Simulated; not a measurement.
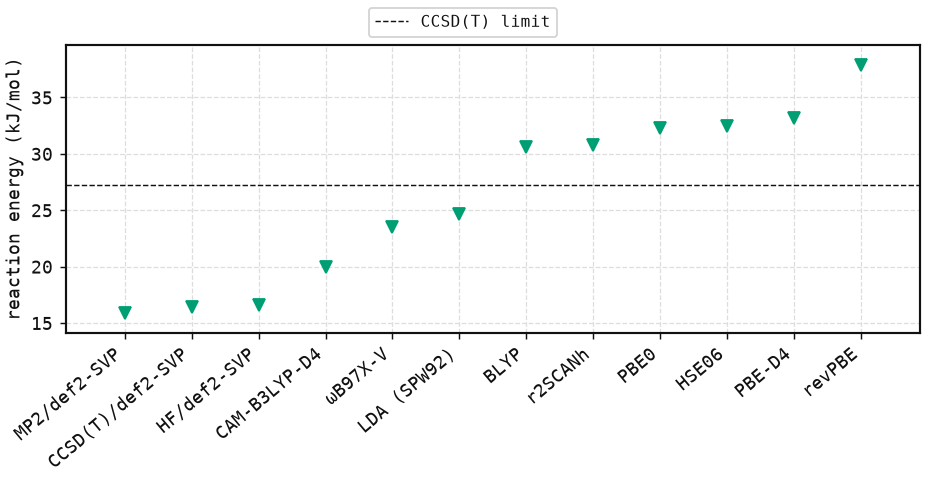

Electronic reaction energy of PH₃S (PS) + CH₅N (CN) → CH₆NP (CNP) + H₂S (S) (SMILES in brackets) at several levels (functionals in def2-TZVPP unless a basis is named), isolated molecules at PBE0-D4 triple-zeta geometries, minima by their frequencies, no zero-point or thermal terms. The line is frozen-core CCSD(T) at the basis limit (MP2 extrapolated from triple and quadruple zeta, plus CCSD(T) less MP2 in a smaller set). No dispersion term is added to BLYP, r2SCANh, PBE0, HSE06 and revPBE. The distance of MP2/def2-SVP, CCSD(T)/def2-SVP and HF/def2-SVP to the limit includes basis error.

**What do zero-point energy and temperature add?**

Zero-point change −9.8 kJ/mol; at 298.15 K and 1 bar the CCSD(T) limit plus thermal terms gives an enthalpy of reaction of 18.8 and a free energy of 22.2 kJ/mol (harmonic PBE0-D4 modes, ideal gas).

**Give the values.**

```
           level  kJ/mol  less CCSD(T) limit
    MP2/def2-SVP    15.9               −11.4
CCSD(T)/def2-SVP    16.4               −10.8
     HF/def2-SVP    16.6               −10.7
    CAM-B3LYP-D4    20.0                −7.2
         ωB97X-V    23.5                −3.7
     LDA (SPW92)    24.7                −2.6
            BLYP    30.6                 3.4
         r2SCANh    30.8                 3.5
            PBE0    32.3                 5.1
           HSE06    32.5                 5.3
          PBE-D4    33.2                 5.9
          revPBE    37.9                10.6
   CCSD(T) limit    27.3                 0.0
```
